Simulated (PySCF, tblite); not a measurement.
# C₈H₇ClSi: excited states, part 2 of 2

tblite 0.8.0 and PySCF 2.14.0. Atoms count from 0.

## Step 7: Excited states: TDA B3LYP/3-21G

Job settings and geometry (Å):

```
{"job": {"kind": "states", "xc": "B3LYP", "basis": "3-21G", "tda": true, "soc": true, "nstates": 5, "ntriplets": 4, "nquad": 4, "grid": 3}, "charge": 0, "multiplicity": 1}
Si     2.534701    -0.852193     0.132422
C      0.678622    -0.515226     0.127239
C     -0.281152    -1.509320     0.494718
C     -1.625561    -1.264806     0.489643
Cl    -2.719843    -2.527615     0.948347
C     -2.192264    -0.009346     0.122806
C     -1.281490     0.924187    -0.223067
C      0.121101     0.672144    -0.219538
C      0.335426     2.087995    -0.682341
C     -0.986121     2.328244    -0.686016
H      3.054424    -0.647935    -1.221557
H      3.178719     0.083130     1.057187
H      2.758369    -2.231897     0.562831
H      0.074008    -2.486140     0.785971
H     -3.260746     0.133932     0.134239
H      1.214527     2.657838    -0.913077
H     -1.609717     3.169037    -0.919718
```

With the program's defaults for keys left out, this is: TDA B3LYP/3-21G excited states, vertical, gas phase, spin-orbit mean-field couplings.

What it wrote:

```text
coarse grid: 16280 points
cycle   1  E = -1053.0984147712  dE =  1.232e+00  |g| = 3.405e-01  |ddm| = 5.122e+00
cycle   2  E = -1053.0786447799  dE =  1.977e-02  |g| = 4.454e-01  |ddm| = 1.066e+00
cycle   3  E = -1053.1280595543  dE = -4.941e-02  |g| = 1.103e-01  |ddm| = 6.304e-01
cycle   4  E = -1053.1312756317  dE = -3.216e-03  |g| = 3.586e-02  |ddm| = 1.886e-01
cycle   5  E = -1053.1315875649  dE = -3.119e-04  |g| = 1.598e-02  |ddm| = 6.333e-02
cycle   6  E = -1053.1316531232  dE = -6.556e-05  |g| = 3.589e-03  |ddm| = 2.165e-02
cycle   7  E = -1053.1316563092  dE = -3.186e-06  |g| = 1.044e-03  |ddm| = 5.223e-03
final grid: 219664 points
cycle   8  E = -1053.2061879538  dE = -1.075e-05  |g| = 4.022e-03  |ddm| = 2.445e-02
cycle   9  E = -1053.2061855134  dE =  2.440e-06  |g| = 4.991e-03  |ddm| = 1.236e-02
cycle  10  E = -1053.2061922417  dE = -6.728e-06  |g| = 1.009e-03  |ddm| = 7.604e-03
cycle  11  E = -1053.2061925073  dE = -2.656e-07  |g| = 1.794e-04  |ddm| = 1.313e-03
cycle  12  E = -1053.2061925159  dE = -8.575e-09  |g| = 6.116e-05  |ddm| = 3.301e-04
cycle  13  E = -1053.2061925168  dE = -8.895e-10  |g| = 2.750e-05  |ddm| = 1.102e-04
converged SCF energy = -1053.2061925168

Singlet excitations
state   eV       nm        f     d(h-e)  d(exc)  Lambda  PR(NTO)  |dmu|/D   mu/D   main configurations
  1   3.1362   395.3   0.00403   0.785   3.124   0.840   1.037    1.914    0.781   H->L 0.97
  2   4.3924   282.3   0.00047   0.516   3.130   0.691   1.994    1.300    1.337   H-1->L 0.52, H->L+1 0.47
  3   5.5421   223.7   0.00034   1.663   3.699   0.353   1.010    4.292    2.249   H-3->L 0.82, H-4->L 0.17
  4   5.5463   223.5   0.06293   1.625   4.149   0.721   1.516    3.925    1.380   H-2->L 0.70, H->L+3 0.17
  5   5.6699   218.7   0.00038   1.625   4.031   0.399   1.017                     H->L+2 0.96

Triplet excitations (Tamm-Dancoff)
state   eV     d(h-e)  d(exc)  Lambda  PR(NTO)   main configurations
  1   1.8587   0.416   2.824   0.838   1.051   H->L 0.95
  2   3.7336   0.237   2.935   0.698   1.896   H->L+1 0.60, H-1->L 0.36
  3   4.1880   0.745   2.963   0.722   1.944   H-1->L 0.39, H->L+1 0.26, H->L+3 0.17
  4   4.3655   0.553   2.744   0.737   1.933   H-2->L 0.33, H->L+3 0.26, H-1->L 0.22
S1 - T1 = 1.2774 eV

Spin-orbit couplings |<S|Hso|T>| (cm-1)
             T1       T2       T3       T4
S0        0.068    0.029    0.182    0.187
S1        0.002    0.019    0.029    0.020
S2        0.032    0.004    0.013    0.015
S3       26.039   20.548   48.517   17.473
S4        1.209    0.945    2.264    0.815
S5       13.290    5.330    6.578   11.266
T1 sublevels (cm-1): 0.000 0.017 0.023   radiative rates (1/s): 0.00721 0.00367 1.07e-05
```

Run time: 39 s. Hardware: 1 thread of Intel Xeon Platinum 8259CL at 2.50GHz, shared host; peak memory 0.75 GiB.

From this job:

| quantity | value |
| --- | --- |
| S1 less T1 | 1.28 eV |

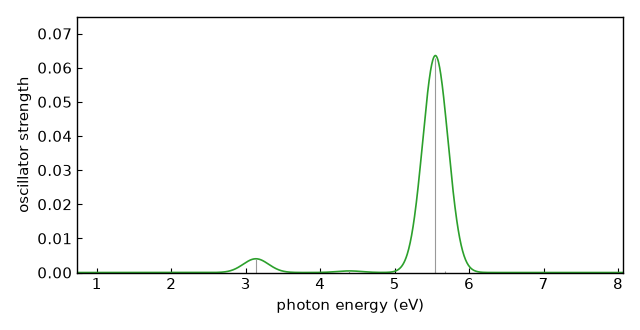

Absorption lines of the singlets. Lines are broadened to a width of 0.40 eV (Gaussian).

## Step 8: Excited states (C₈H₇ClSi (+2)): TDA OPBE/def2-SVP

Settings changed since step 7:

```diff
@@ -1,2 +1,2 @@
-{"job": {"kind": "states", "xc": "B3LYP", "basis": "3-21G", "tda": true, "soc": true, "nstates": 5, "ntriplets": 4, "nquad": 4, "grid": 3}, "charge": 0, "multiplicity": 1}
+{"job": {"kind": "states", "xc": "OPBE", "basis": "def2-SVP", "tda": true, "soc": true, "nstates": 5, "ntriplets": 4, "nquad": 4, "scf": {"max_cycle": 93}}, "charge": 2, "multiplicity": 1}
 Si     2.534701    -0.852193     0.132422
```

Level: TDA OPBE/def2-SVP excited states, vertical, gas phase, spin-orbit mean-field couplings.

What it wrote:

```text
final grid: 150944 points
cycle   1  E = -1057.1865982191  dE =  2.139e+00  |g| = 4.185e-01  |ddm| = 5.209e+00
cycle   2  E = -1055.6151323351  dE =  1.571e+00  |g| = 1.763e+00  |ddm| = 3.016e+00
cycle   3  E = -1057.1968729557  dE = -1.582e+00  |g| = 3.878e-01  |ddm| = 2.430e+00
cycle   4  E = -1057.2337833604  dE = -3.691e-02  |g| = 1.957e-01  |ddm| = 9.374e-01
cycle   5  E = -1057.2199416742  dE =  1.384e-02  |g| = 2.778e-01  |ddm| = 7.625e-01
cycle   6  E = -1057.2509872733  dE = -3.105e-02  |g| = 8.190e-02  |ddm| = 4.170e-01
cycle   7  E = -1057.2529791985  dE = -1.992e-03  |g| = 5.152e-02  |ddm| = 1.821e-01
cycle   8  E = -1057.2537930665  dE = -8.139e-04  |g| = 1.289e-02  |ddm| = 8.535e-02
cycle   9  E = -1057.2538401818  dE = -4.712e-05  |g| = 7.236e-03  |ddm| = 3.117e-02
cycle  10  E = -1057.2538590983  dE = -1.892e-05  |g| = 3.165e-03  |ddm| = 2.042e-02
cycle  11  E = -1057.2538631588  dE = -4.061e-06  |g| = 1.817e-03  |ddm| = 1.010e-02
cycle  12  E = -1057.2538640958  dE = -9.371e-07  |g| = 1.147e-03  |ddm| = 3.930e-03
cycle  13  E = -1057.2538645063  dE = -4.104e-07  |g| = 1.090e-04  |ddm| = 1.573e-03
cycle  14  E = -1057.2538644943  dE =  1.197e-08  |g| = 1.839e-04  |ddm| = 4.304e-04
cycle  15  E = -1057.2538645101  dE = -1.578e-08  |g| = 1.943e-05  |ddm| = 3.596e-04
cycle  16  E = -1057.2538645101  dE = -7.503e-11  |g| = 1.413e-05  |ddm| = 3.604e-05
converged SCF energy = -1057.2538645101

Singlet excitations
state   eV       nm        f     d(h-e)  d(exc)  Lambda  PR(NTO)  |dmu|/D   mu/D   main configurations
  1   0.6257  1981.5   0.00032   3.634   4.615   0.218   1.002    5.826    5.995   H-1->L 0.99
  2   1.2645   980.5   0.07098   2.468   4.182   0.536   1.027    3.307    5.889   H->L 0.95
  3   1.3524   916.8   0.00048   2.128   4.136   0.454   1.002    2.243    3.911   H-2->L 1.00
  4   1.7490   708.9   0.00131   1.385   3.972   0.475   1.004    1.552    4.463   H-4->L 0.99
  5   2.0550   603.3   0.04972   0.619   3.531   0.721   1.044                     H-3->L 0.72, H-5->L 0.22

Triplet excitations (Tamm-Dancoff)
state   eV     d(h-e)  d(exc)  Lambda  PR(NTO)   main configurations
  1   0.3890   2.530   4.205   0.534   1.003   H->L 0.99
  2   0.5221   3.601   4.606   0.216   1.000   H-1->L 1.00
  3   1.0420   1.341   3.814   0.705   1.002   H-3->L 0.99
  4   1.1448   2.170   4.129   0.454   1.001   H-2->L 1.00
S1 - T1 = 0.2367 eV

Spin-orbit couplings |<S|Hso|T>| (cm-1)
             T1       T2       T3       T4
S0        0.036   17.000    0.148  120.513
S1       36.982    2.962   12.497   23.576
S2        0.385   36.916    1.685   20.377
S3       29.609   25.940  157.279    2.043
S4       19.097   23.132  106.976   35.013
S5        0.083   21.079    0.042   89.804
T1 sublevels (cm-1): 0.000 0.003 0.567   radiative rates (1/s): 1.84 0.0212 0.0729
```

Wall time 91 s (1 thread of Intel Xeon Platinum 8259CL at 2.50GHz, shared host); peak memory 0.79 GiB.

A normal end doesn't make this result sound: the charge was changed to 2, at the geometry of the original.

## Step 9: Excited states: TDA B3LYP/jun-cc-pV(D+d)Z

Settings changed since step 8:

```diff
@@ -1,2 +1,2 @@
-{"job": {"kind": "states", "xc": "OPBE", "basis": "def2-SVP", "tda": true, "soc": true, "nstates": 5, "ntriplets": 4, "nquad": 4, "scf": {"max_cycle": 93}}, "charge": 2, "multiplicity": 1}
+{"job": {"kind": "states", "xc": "B3LYP", "basis": "jun-cc-pV(D+d)Z", "tda": true, "soc": true, "nstates": 5, "ntriplets": 4, "nquad": 4, "scf": {"aux": "sto-3g", "max_cycle": 83}}, "charge": 0, "multiplicity": 1}
 Si     2.534701    -0.852193     0.132422
```

Method: TDA B3LYP/jun-cc-pV(D+d)Z excited states, vertical, gas phase, spin-orbit mean-field couplings.

What it wrote:

```text
final grid: 150944 points
cycle   1  E = -1065.2030267877  dE =  1.451e+00  |g| = 4.154e-01  |ddm| = 5.661e+01
cycle   2  E = -1065.2415911707  dE = -3.856e-02  |g| = 3.310e-01  |ddm| = 1.061e+01
cycle   3  E = -1065.2618314306  dE = -2.024e-02  |g| = 1.678e-01  |ddm| = 3.956e+00
cycle   4  E = -1065.2683031370  dE = -6.472e-03  |g| = 7.018e-02  |ddm| = 9.384e-01
cycle   5  E = -1065.2697952410  dE = -1.492e-03  |g| = 1.729e-02  |ddm| = 6.444e-01
cycle   6  E = -1065.2698730154  dE = -7.777e-05  |g| = 4.601e-03  |ddm| = 1.772e-01
cycle   7  E = -1065.2698777839  dE = -4.769e-06  |g| = 2.289e-03  |ddm| = 5.519e-02
cycle   8  E = -1065.2698791554  dE = -1.372e-06  |g| = 5.670e-04  |ddm| = 1.402e-02
cycle   9  E = -1065.2698792545  dE = -9.901e-08  |g| = 2.431e-04  |ddm| = 7.398e-03
cycle  10  E = -1065.2698792686  dE = -1.416e-08  |g| = 1.388e-04  |ddm| = 2.608e-03
cycle  11  E = -1065.2698792742  dE = -5.535e-09  |g| = 6.979e-05  |ddm| = 1.805e-03
cycle  12  E = -1065.2698792756  dE = -1.467e-09  |g| = 2.398e-05  |ddm| = 3.338e-04
cycle  13  E = -1065.2698792758  dE = -1.651e-10  |g| = 8.812e-06  |ddm| = 2.191e-04
converged SCF energy = -1065.2698792758

Singlet excitations
state   eV       nm        f     d(h-e)  d(exc)  Lambda  PR(NTO)  |dmu|/D   mu/D   main configurations
  1   3.0557   405.7   0.00413   0.557   3.101   0.789   1.032    1.331    1.290   H->L 0.98
  2   4.4689   277.4   0.00956   0.387   3.134   0.695   1.966    1.162    1.653   H->L+1 0.57, H-1->L 0.41
  3   4.8047   258.0   0.00015   1.900   3.760   0.468   1.012    5.095    7.705   H->L+2 0.97
  4   5.7597   215.3   0.19256   1.530   3.982   0.717   1.709    3.581    1.400   H-2->L 0.46, H-1->L 0.24, H->L+3 0.14
  5   6.0513   204.9   0.38804   0.687   3.424   0.726   2.230                     H-1->L 0.26, H->L+3 0.25, H->L+1 0.21

Triplet excitations (Tamm-Dancoff)
state   eV     d(h-e)  d(exc)  Lambda  PR(NTO)   main configurations
  1   2.1530   0.394   2.926   0.792   1.037   H->L 0.97
  2   3.8397   0.319   3.007   0.707   1.325   H->L+1 0.85, H-1->L 0.13
  3   4.3939   0.828   3.038   0.680   1.391   H-1->L 0.82, H->L+1 0.13
  4   4.6882   1.703   3.650   0.486   1.073   H->L+2 0.91
S1 - T1 = 0.9027 eV

Spin-orbit couplings |<S|Hso|T>| (cm-1)
             T1       T2       T3       T4
S0        0.039    0.123    0.147   73.153
S1        0.003    0.037    0.068   13.799
S2        0.049    0.004    0.006    1.557
S3       15.753    4.333    3.654    3.582
S4        0.054    0.030    0.010    2.436
S5        0.059    0.025    0.030    7.536
T1 sublevels (cm-1): 0.000 0.001 0.001   radiative rates (1/s): 0.347 0.000242 0.0249
```

It took 76 s on 1 thread of Intel Xeon Platinum 8259CL at 2.50GHz, shared host; peak memory 0.68 GiB.

A normal end doesn't make this result sound: the fitting basis sto-3g is not made for Coulomb and exchange fitting here.

## Step 10: Results

The summary covers parts 1 to 2.

| quantity | value |
| --- | --- |
| strongest single infrared mode (GFN2-xTB) | 790 cm⁻¹, 403 km/mol |
| zero-point energy (GFN2-xTB) | 70.0 kcal/mol |
| S1 less T1 (step 4, TDA B3LYP/def2-SVP) | 1.17 eV |
| S1 less T1 (step 5, TDA B3LYP/pcseg-1) | 1.14 eV |
| S1 less T1 (step 6, TDA wB97X/def2-SVP) | 1.37 eV |
| S1 less T1 (step 7, TDA B3LYP/3-21G) | 1.28 eV |
| runs | 0 failed, 2 ended on unsound input |

**Reading.** The lowest mode is imaginary (44i cm⁻¹), so the xTB geometry is not a minimum. The strongest single mode, at 790 cm⁻¹, is carried by H11, H10, H12, Si0. GFN2-xTB is a fitted tight-binding method: band positions and strengths are rough. Its intensities can rank the bands wrongly. In step 4, the number of triplets below S1 is 1, and the largest singlet-triplet spin-orbit coupling is S3–T3, 55.98 cm⁻¹. In step 5, the number of triplets below S1 is 1, and the largest singlet-triplet spin-orbit coupling is S3–T3, 46.46 cm⁻¹. In step 6, the number of triplets below S1 is 1, and the largest singlet-triplet spin-orbit coupling is S3–T3, 13.13 cm⁻¹. In step 7 some excited states are degenerate or nearly so. In step 7, the number of triplets below S1 is 1, and the largest singlet-triplet spin-orbit coupling is S3–T3, 48.52 cm⁻¹.
